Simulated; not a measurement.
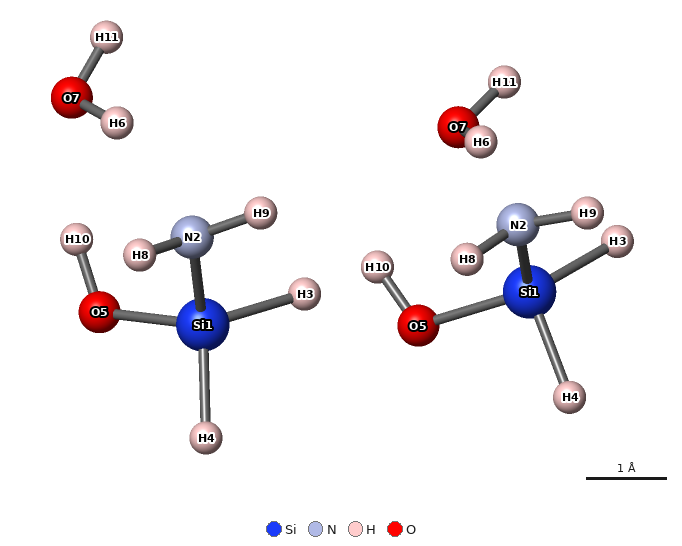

Two geometries of SiNH$_{7}$O$_{2}$ (started from a transition state, displaced along its imaginary mode), drawn at one scale. One is the start of a relaxation, the other its converged end. The picture is a ball-and-stick view, seen from a free direction.

The calculation used RKS PBE0-D4/def2-TZVP. Settings: force threshold 0.005 eV/Å; at most 200 steps.

Which of the two is the end point?

The left one is the relaxed one. The largest move after the best rigid fit is that of H11, 0.92 Å. Largest moves by element: H 0.92 Å, O 0.69 Å, Si 0.47 Å, N 0.28 Å. Near-neighbour distances that change, for instance: Si1–O7 2.277 → 3.337 Å, Si1–H6 2.102 → 2.791 Å, N2–H6 1.473 → 2.005 Å, Si1–N2 1.808 → 1.745 Å. Among the angles between lasting bonds that change: N2–Si1–H4 104.1° → 114.3°, H6–O7–H11 115.5° → 106.6°, N2–Si1–O5 116.8° → 109.3°. Among other motions, groups turn about Si1–N2 by about 20°. The energy falls by 90.8 kJ/mol in 15 accepted moves (17 points after the start). Largest force component: 3.6 eV/Å at the start, 0.0041 eV/Å at the end. The line search rejected the trial steps at points 13, 16 of the run, counted from 0. The run took 32 s on 4 threads of Arm Neoverse V2, with other jobs on the host.
